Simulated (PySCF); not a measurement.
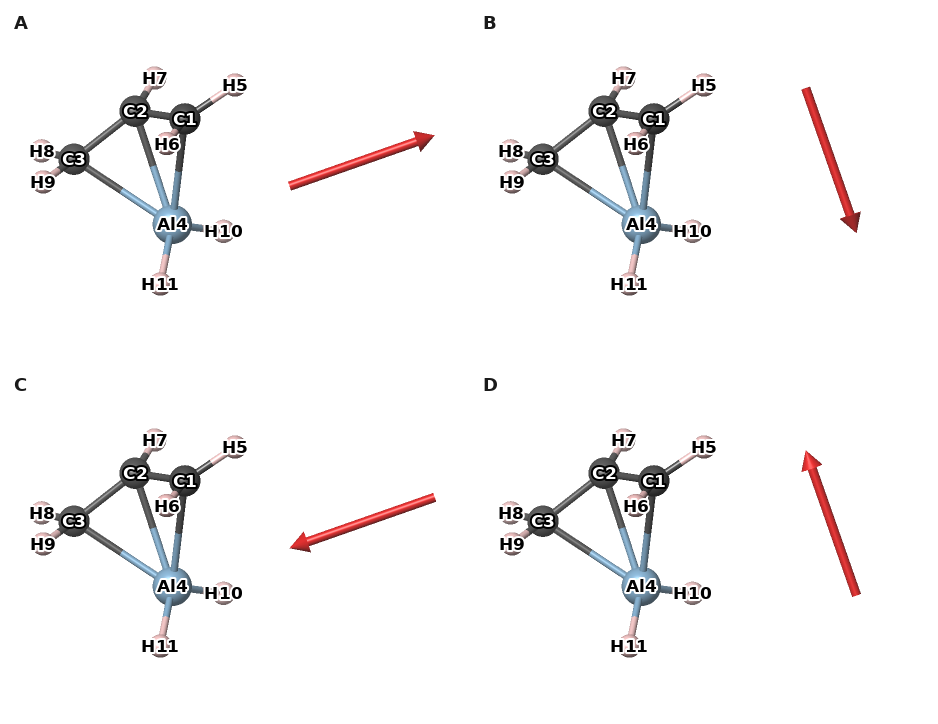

The same molecule four times, each with an arrow. Computed geometry: PBE0-D3(BJ)/def2-SVP optimisation. No frequency run is at hand to confirm it as a minimum. Level of theory: ωB97X-D/def2-SVPD, gas phase (PySCF 2.14.0).

Question: Which arrow points along the dipole moment, from the negative to the positive end?

Answer: D. The dipole moment is 1.62 D; it points from the side of H11 to the side of H7 (the outermost atoms at the two ends).

The TDDFT wB97X-D/def2-SVPD run behind this (11 atoms in its input) took 19 s on one thread of Intel Xeon Platinum 8488C, with a peak memory of 0.58 GiB. The host was shared with other jobs, which can slow a run.
